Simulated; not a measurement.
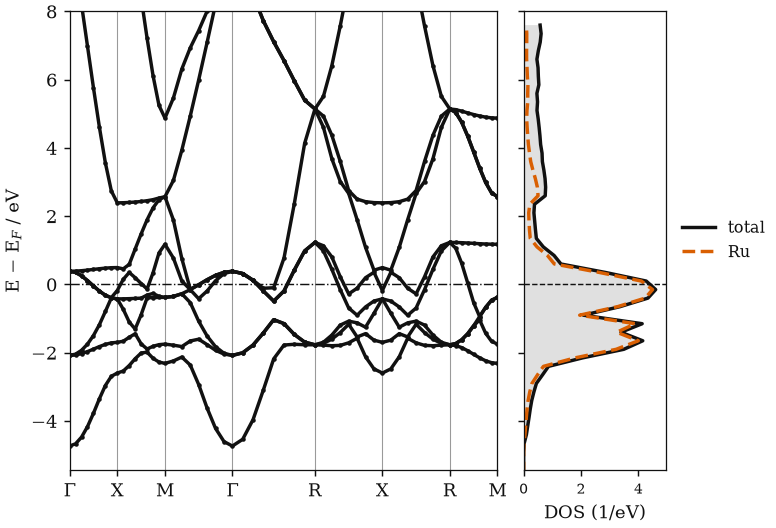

Band structure and density of states. Energies are counted from the Fermi level. The path runs straight from each named point to the next. The partial curves are projected on Löwdin-orthogonalised atomic shells; they sum to less than the total at higher energies, where shells without a projector contribute.

The input:

```
crystal:
  lattice:
    - [3.236637, 0.0, 0.0]
    - [0.0, 3.236637, 0.0]
    - [0.0, 0.0, 3.236637]
  atoms:
    - { symbol: Na, position: [0.0, 0.0, 0.0] }
    - { symbol: Ru, position: [0.5, 0.5, 0.5] }
  symmetry: { tolerance: 0.0003 }
kpoints:
  mp_grid: { grid: [10, 10, 10], shift: [0, 0, 0] }
  band_path:
    path:
      - [0.0, 0.0, 0.0]
      - [0.0, 0.5, 0.0]
      - [0.5, 0.5, 0.0]
      - [0.0, 0.0, 0.0]
      - [0.5, 0.5, 0.5]
      - [0.0, 0.5, 0.0]
      - [0.5, 0.5, 0.5]
      - [0.5, 0.5, 0.0]
    npoints: 8
magnetization:
  spin_polarized: false
scf:
  occupations: { method: fermi_dirac, width: 0.0308 }
  lower_state_search: "off"
  max_iter: 200
hamiltonian:
  pseudopotentials: { kind: paw }
  xc: pbe
basis:
  ecutwfc: 420
  fft_grid_basis: typed
output:
  forces: true
  stress: true
  eigenvalues: true
  bader: true
  populations: true
  elf: true
  write_potential: true
  volumetric_format: npy
  dos:
    e_range: [-12, 8]
    de: 0.05
    projected: { site_lists: { Na: [Na], Ru: [Ru] } }
checkpoint:
  read: saved_state
```

Does this material conduct, going by its bands?

A metal: 3 bands cross the Fermi level along this path.

What carries the states at the Fermi level?

By projected weight, the states within 0.3 eV of the Fermi level are Ru almost alone.

The structure was built from a prototype or by substitution, so it need not be a known phase. The run has no spin polarisation, and a density of states this high at the Fermi level may favour a magnetic state.

The run behind this (2 atoms in its input) needed 5.8 s (wall time) on one thread (processor not recorded). The program was a development build.
